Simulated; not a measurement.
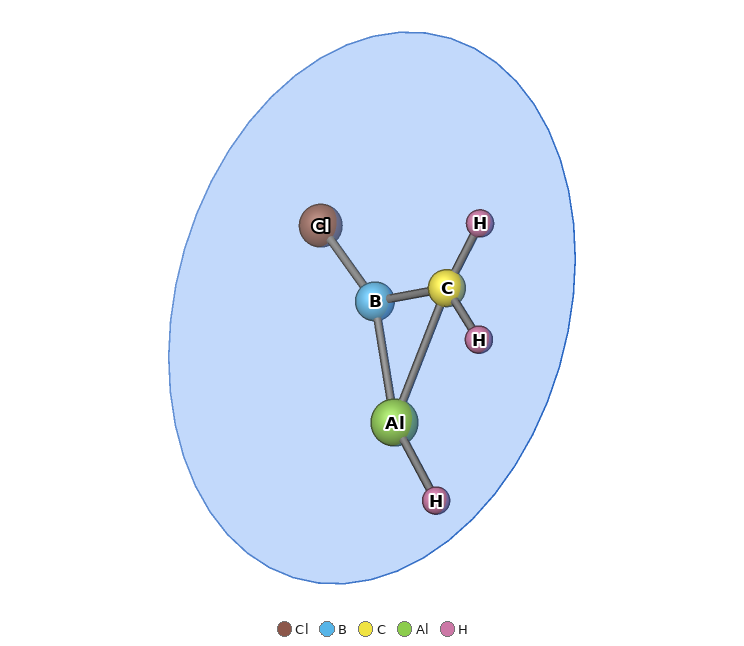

All proper rotation axes (lines) and mirror planes (discs) of the structure are drawn in. Depth is shown by fading: the farther an atom, the more it takes the colour of the background. Computed geometry: PBE0-D4/def2-TZVP optimisation. No frequency run is at hand to confirm it as a minimum.

Q: Name the symmetry elements and the point group.

A: It has 1 mirror plane. Point group Cs. The group has 2 operations. The geometry is achiral, and symmetry allows a dipole moment.

Time and hardware: the PBE0-D4/def2-TZVP run behind this (7 atoms in its input) took 26 s on 2 threads of Arm Neoverse V1. The host was shared with other jobs. The program was a development build.
